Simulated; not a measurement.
# V(100) with 4 layers of random V-W, 2x2: scattering by chemical disorder

How strongly does chemical disorder scatter in V(100) with 4 layers of random V-W, 2x2?

Program: an electronic-structure code. Level of theory: plane-wave DFT, PBE, PAW files; ballistic transport by layer matching (Landauer), zero bias; PAW set soft_1. Results are calculated unless marked as measured.

## (1) The starting structure

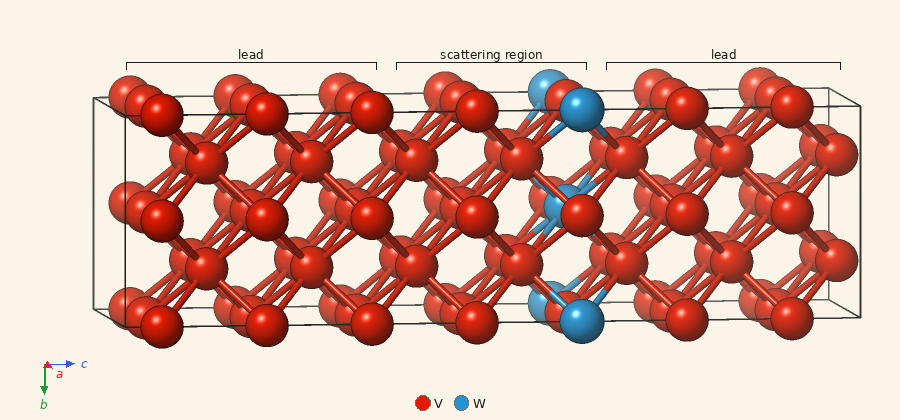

The starting structure, seen from the side, with the c axis across the page (vanadium red, tungsten blue). Some periodic images of atoms are drawn too.

The cell holds 56 atoms: 54 V and 2 W. Its edges and angles: a = 6.052 Å, b = 6.052 Å, c = 21.182 Å, α = 90.0°, β = 90.0°, γ = 90.0°. It derives from V. Regions: lead, 40 atoms (40 V); scattering region, 16 atoms (14 V and 2 W). The structure is stacked along c, and the current runs across the ab planes.

## (2) With 4 alloy layers

In 4 layers a share of 0.125 of the sites is given to W at random. The layers about the cell's end stay perfect and serve as the lead. Energies from -0.05 to 0.05 eV in steps of 0.05 eV are too few for the program's thermal sum, so it prints no conductance; for a metal the transmission near the Fermi level serves, at a fraction of the cost.

The input, input.yaml:

```yaml
crystal:
  lattice:
    - [6.052, 0.0, 0.0]
    - [0.0, 6.052, 0.0]
    - [0.0, 0.0, 21.182]
  atoms:
    - { symbol: V, position: [0.0, 0.0, 0.0357142857] }
    - { symbol: V, position: [0.0, 0.5, 0.0357142857] }
    - { symbol: V, position: [0.5, 0.0, 0.0357142857] }
    - { symbol: V, position: [0.5, 0.5, 0.0357142857] }
    - { symbol: V, position: [0.25, 0.25, 0.1071428571] }
    - { symbol: V, position: [0.25, 0.75, 0.1071428571] }
    - { symbol: V, position: [0.75, 0.25, 0.1071428571] }
    - { symbol: V, position: [0.75, 0.75, 0.1071428571] }
    - { symbol: V, position: [0.0, 0.0, 0.1785714286] }
    - { symbol: V, position: [0.0, 0.5, 0.1785714286] }
    - { symbol: V, position: [0.5, 0.0, 0.1785714286] }
    - { symbol: V, position: [0.5, 0.5, 0.1785714286] }
    - { symbol: V, position: [0.25, 0.25, 0.25] }
    - { symbol: V, position: [0.25, 0.75, 0.25] }
    - { symbol: V, position: [0.75, 0.25, 0.25] }
    - { symbol: V, position: [0.75, 0.75, 0.25] }
    - { symbol: V, position: [0.0, 0.0, 0.3214285714] }
    - { symbol: V, position: [0.0, 0.5, 0.3214285714] }
    - { symbol: V, position: [0.5, 0.0, 0.3214285714] }
    - { symbol: V, position: [0.5, 0.5, 0.3214285714] }
    - { symbol: V, position: [0.25, 0.25, 0.3928571429] }
    - { symbol: V, position: [0.25, 0.75, 0.3928571429] }
    - { symbol: V, position: [0.75, 0.25, 0.3928571429] }
    - { symbol: V, position: [0.75, 0.75, 0.3928571429] }
    - { symbol: V, position: [0.0, 0.0, 0.4642857143] }
    - { symbol: V, position: [0.0, 0.5, 0.4642857143] }
    - { symbol: V, position: [0.5, 0.0, 0.4642857143] }
    - { symbol: V, position: [0.5, 0.5, 0.4642857143] }
    - { symbol: V, position: [0.25, 0.25, 0.5357142857] }
    - { symbol: V, position: [0.25, 0.75, 0.5357142857] }
    - { symbol: V, position: [0.75, 0.25, 0.5357142857] }
    - { symbol: V, position: [0.75, 0.75, 0.5357142857] }
    - { symbol: W, position: [0.0, 0.0, 0.6071428571] }
    - { symbol: V, position: [0.0, 0.5, 0.6071428571] }
    - { symbol: V, position: [0.5, 0.0, 0.6071428571] }
    - { symbol: W, position: [0.5, 0.5, 0.6071428571] }
    - { symbol: V, position: [0.25, 0.25, 0.6785714286] }
    - { symbol: V, position: [0.25, 0.75, 0.6785714286] }
    - { symbol: V, position: [0.75, 0.25, 0.6785714286] }
    - { symbol: V, position: [0.75, 0.75, 0.6785714286] }
    - { symbol: V, position: [0.0, 0.0, 0.75] }
    - { symbol: V, position: [0.0, 0.5, 0.75] }
    - { symbol: V, position: [0.5, 0.0, 0.75] }
    - { symbol: V, position: [0.5, 0.5, 0.75] }
    - { symbol: V, position: [0.25, 0.25, 0.8214285714] }
    - { symbol: V, position: [0.25, 0.75, 0.8214285714] }
    - { symbol: V, position: [0.75, 0.25, 0.8214285714] }
    - { symbol: V, position: [0.75, 0.75, 0.8214285714] }
    - { symbol: V, position: [0.0, 0.0, 0.8928571429] }
    - { symbol: V, position: [0.0, 0.5, 0.8928571429] }
    - { symbol: V, position: [0.5, 0.0, 0.8928571429] }
    - { symbol: V, position: [0.5, 0.5, 0.8928571429] }
    - { symbol: V, position: [0.25, 0.25, 0.9642857143] }
    - { symbol: V, position: [0.25, 0.75, 0.9642857143] }
    - { symbol: V, position: [0.75, 0.25, 0.9642857143] }
    - { symbol: V, position: [0.75, 0.75, 0.9642857143] }
kpoints:
  mp_grid: { grid: [4, 4, 1] }
hamiltonian:
  xc: pbe
  pseudopotentials: { kind: paw, paw: { folder: soft_1 } }
scf:
  occupations: { method: fermi_dirac, width: 0.1 }
output:
  transmission: { leads: [[0, 4]], kmesh: [8, 8], e_range: [-0.05, 0.05], de: 0.05 }
  write_potential: true
  write_density: true
  volumetric_format: npy
```

The run is started by

```bash
$ dft run input.yaml --threads 4 --pin off --max-ram 15360MiB --backend cpu --events-out ev --progress --plain --runs-dir out
```

Numbers of over 12 decimals in the logs are rounded to 6 here.

Output:

```text
Engine: dft, aarch64-unknown-linux-gnu
Pseudopotentials: kind: paw
Pseudopotential: V, paw, valence charge 13, recommended cutoff 420 eV (normal), soft_1/V.paw
Pseudopotential: W, paw, valence charge 14, recommended cutoff 420 eV (normal), soft_1/W.paw
Functional definition: PBE
  parameter kappa = 0.804
  parameter beta = 0.066725
  exchange = pbe_x(kappa = kappa, mu = beta*pi^2/3)
  correlation = pbe_c(beta = beta)
Crystal: 56 atoms, lattice volume = 775.827 Å³
Basis set: ecut = 420 eV, 15155 PW (Γ)
Bands: 438, of which v1, the nominal top of the filled ones, is band 365 counted from 1 (364 counted from 0)
Symmetry: 32 space group operations
Space group: P4/mmm (ITA 123), of the structure as read, at distance tolerance 9.2e-5 Å
k-points: 6 of 16
Non-local potential: V, projectors of the file, l = 0: 3, l = 1: 2, l = 2: 3, l = 3: 1
Non-local potential: W, projectors of the file, l = 0: 3, l = 1: 2, l = 2: 2, l = 3: 1
PAW form: soft (Blöchl's): semilocal exchange-correlation on the pseudo side does not see the compensation charge
PAW one-centre angular grid: V, 590 points (default); XC on 64 Gauss nodes
PAW one-centre angular grid: W, 590 points (default); XC on 64 Gauss nodes
Initial density: superposition of atomic densities (chi_scale 0.1, normalization cell, long waves of neutral atoms (reshape's long-wave potential 3.27 eV rms, cloud 3.15 Å wide))
Initial wavefunctions: pseudopotential atomic-orbital guess
Functional: x = pbe(κ = 0.804, μ = 0.219515), c = pbe(β = 0.066725)
SCF iter   1: F=—  HF=-178074.720109 eV  |F-HF|=—  |Δ(HF+E_count)|=         —  Δρ=1.08e-1  dr2=1.18e3  ethr=3.10e-3  ⟨swp⟩=7.0  Hψ=10822  notcnv=0
preconditioner: auto → Kerker (q_TF=auto, 2.701 Å⁻¹)  [metal: Δε(μ)=0.029 eV  Ē_g=3.282 eV  σ=0.100 eV  W_gap=0.07  n_scr=262 (ndim 8)  ℏωp=22.4 eV  f_vac=0.000  D(μ)=76.55/eV (n_scr^D=948)]
SCF iter   2: F=—  HF=-178048.416378 eV  |F-HF|=—  |Δ(HF+E_count)|=    2.63e1  Δρ=4.92e-2  dr2=2.26e2  ethr=3.10e-3  ⟨swp⟩=4.2  Hψ=6064  notcnv=0
SCF iter   3: F=—  HF=-178043.850370 eV  |F-HF|=—  |Δ(HF+E_count)|=    4.57e0  Δρ=1.25e-2  dr2=2.59e0  ethr=3.10e-3  ⟨swp⟩=5.5  Hψ=8204  notcnv=0
SCF iter   4: F=—  HF=-178043.796911 eV  |F-HF|=—  |Δ(HF+E_count)|=   5.35e-2  Δρ=4.15e-3  dr2=1.05e-1  ethr=3.54e-4  ⟨swp⟩=3.2  Hψ=4045  notcnv=0
SCF iter   5: F=—  HF=-178043.805147 eV  |F-HF|=—  |Δ(HF+E_count)|=   8.24e-3  Δρ=1.33e-3  dr2=8.59e-3  ethr=1.44e-5  ⟨swp⟩=2.0  Hψ=3637  notcnv=0
SCF iter   6: F=—  HF=-178043.806024 eV  |F-HF|=—  |Δ(HF+E_count)|=   8.77e-4  Δρ=4.16e-4  dr2=1.15e-3  ethr=1.18e-6  ⟨swp⟩=2.0  Hψ=3386  notcnv=0
SCF iter   7: F=—  HF=-178043.806029 eV  |F-HF|=—  |Δ(HF+E_count)|=   4.80e-6  Δρ=9.78e-5  dr2=1.76e-4  ethr=1.58e-7  ⟨swp⟩=2.0  Hψ=3390  notcnv=0
SCF iter   8: F=—  HF=-178043.805989 eV  |F-HF|=—  |Δ(HF+E_count)|=   3.97e-5  Δρ=3.73e-5  dr2=1.73e-5  ethr=2.42e-8  ⟨swp⟩=2.0  Hψ=3105  notcnv=0
SCF iter   9: F=—  HF=-178043.806163 eV  |F-HF|=—  |Δ(HF+E_count)|=   1.74e-4  Δρ=8.03e-6  dr2=1.04e-6  ethr=2.38e-9  ⟨swp⟩=2.0  Hψ=3445  notcnv=0
SCF iter  10: F=—  HF=-178043.806163 eV  |F-HF|=—  |Δ(HF+E_count)|=   3.39e-8  Δρ=2.48e-6  dr2=1.52e-7  ethr=1.37e-11  ⟨swp⟩=11.8  Hψ=8489  notcnv=0
SCF iter  11: F=-178043.806163 eV  HF=-178043.806163 eV  |F-HF|=8.79e-9  |Δ(HF+E_count)|=   3.70e-9  Δρ=8.58e-7  dr2=1.01e-8  ethr=1.37e-11  ⟨swp⟩=2.0  Hψ=4772  notcnv=0
SCF 1 converged in 11 iterations: F = -178043.806163 eV  dr2 = 1.01e-8
  greatest PAW one-centre occupation: 1.000 electrons in one spin orbital (limit 2), on the V atom at site 39 (counted from 0), in its partial waves of l = 0
transmission: 42 of 405 steps passed
transmission: 81 of 405 steps passed
[...]
transmission: 405 of 405 steps passed
SCF converged after 11 iterations
Free energy (F): -178043.806163 eV
Harris-Foulkes:  -178043.806163 eV  (|F-HF|=8.79e-9)
Internal energy: -178040.629390 eV  (E = F + TS)
E sigma→0 (E₀):  -178042.217777 eV
Entropy (-TS):   -3.176773 eV (-56.728 meV/atom)
Fermi energy:    16.367961 eV
--- Per-component energies (eV) ---
  E_band       = -8244.362475
  E_kinetic    = 16785.190165
  E_local      = -54929.587292  (includes V_loc(G=0)·N_el)
  E_nonlocal   = 4338.027284
  E_hartree    = 22817.596397
  E_xc         = -6745.204403
  E_vxc        = -8318.407916  (∫ρ·V_xc dr)
  E_paw        = -77912.915832  (= ΣΔE_a)
  E_vpaw       = -11754.821874  (= ΣTr[D̂ρ^β])
  E_aug_tail   = 0.052893  (compensation charges beyond the density's cutoff)
  E_ewald      = -82393.788603
  E_smearing   = -3.176773  (= −TS)
  E_closure    = -0.000000  (closes the sum)
  Σ components = -178043.806163   (vs F -178043.806163, Δ=0.00e0)
--- Band table (eV; the first three rows and the last of 6) ---
  k-point 0: bands = [... 361 lower, 16.7472, 16.7473, 16.7473, 16.7618, 16.7618, 16.8727, 16.9039, 16.9439, ... 69 higher]
  k-point 1: bands = [... 361 lower, 16.6226, 16.6229, 16.6282, 16.6310, 16.6375, 16.6424, 16.6679, 16.6996, ... 69 higher]
  k-point 2: bands = [... 361 lower, 16.2731, 16.2746, 16.2746, 16.2763, 16.2763, 16.2844, 16.2844, 16.2857, ... 69 higher]
  k-point 5: bands = [... 361 lower, 15.8758, 15.8980, 15.8980, 15.9118, 15.9118, 15.9468, 15.9468, 15.9637, ... 69 higher]
--- Transmission ---
  basis      : 325 plane waves across, 27 finite elements along
  points     : 15, standing for a mesh of 8 x 8
  energies   : 3 from -0.050000 to 0.050000 eV about the Fermi level, 0.050000 eV apart; the leads are filled to 0.000000 eV, and channels, transmission and decay are at 0.000000 eV
  crystal 0  : V4, at the sites [0, 4], period 1.5130 Å, over 19.67 Å; its Hamiltonian steps by up to 0.9 meV
    offset         : up to 0.0000 Å between an atom of the period and one for which it stands
    channels       : 1.004688e1 a spin
    conductance    : none, the energies end too early or step too widely for 300 K: set another output.transmission.e_range or a lower de, or, where they end at an eighth of basis.ecutwfc, a higher one
  junction   : crystal 0 to crystal 0, 2.33 to 22.00 Å
    transmission   : 8.964554e0 a spin
    conductance    : none, the energies end too early or step too widely for 300 K: set another output.transmission.e_range or a lower de, or, where they end at an eighth of basis.ecutwfc, a higher one
```

Wall time 6.3 min (4 threads of Arm Neoverse V1, shared host); peak memory 6.7 GiB; 21 min of CPU time.

This run has no spin polarisation, although V can carry a moment.

Numbers from this step:

```yaml
free_energy: -178043.8062 eV
energy_at_zero_smearing: -178042.2178 eV
fermi_energy: 16.37 eV
cell_area: 36.63 Å²
transmission_per_spin_nearest_the_fermi_level: 8.965
open_channels_per_spin_nearest_the_fermi_level: 10.05
step_of_the_lead_s_potential: 0.9 meV
```

Per spin. The transmission, zone mean by energy, zero at the Fermi level:

```
energy (eV)  transmission, zone mean
    -0.0500                     9.40
     0.0000                     8.96
     0.0500                     8.51
```

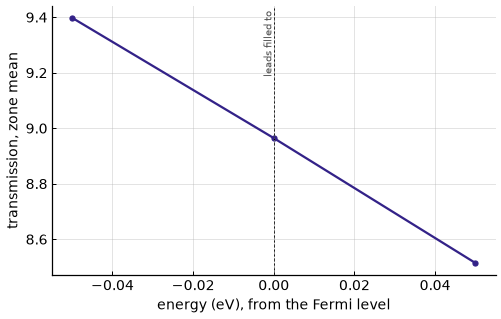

Transmission, zone mean against energy.

Per spin. Table of open channels, zone mean, lead by energy, zero at the Fermi level:

```
energy (eV)  open channels, zone mean, lead
    -0.0500                            10.5
     0.0000                            10.0
     0.0500                            9.42
```

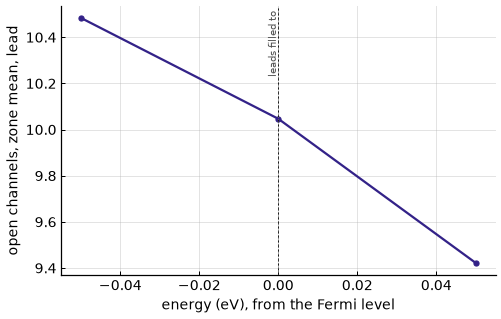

Open channels, zone mean, lead, plotted against energy.

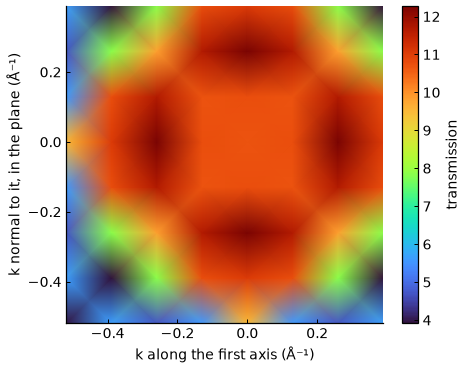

Transmission over k1 and k2. At 0.0000 eV from the Fermi level.

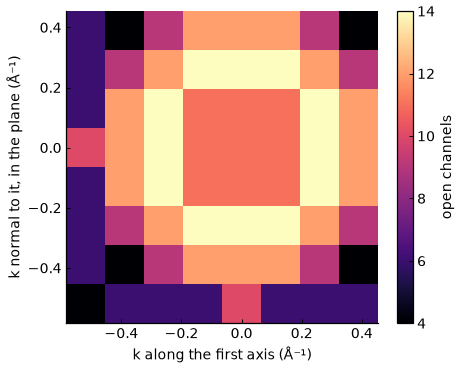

Open channels over k1 and k2. At 0.0000 eV from the Fermi level.

Over the solved energies the transmission per spin lies between 8.51 and 9.40, out of 9.98 channels of the lead on average (up to 10.5).

(Continued in part 2 of 2.)

[Logs are printed without paths, hosts, clocks, repeated set-up lines and the standing remarks that a program may print on its own settings, such as how far it seeks lower states.]

[Hosts, paths, dates, database ids (printed as entryN), source tags and the programs' standing remarks are cut or masked in the printed files.]
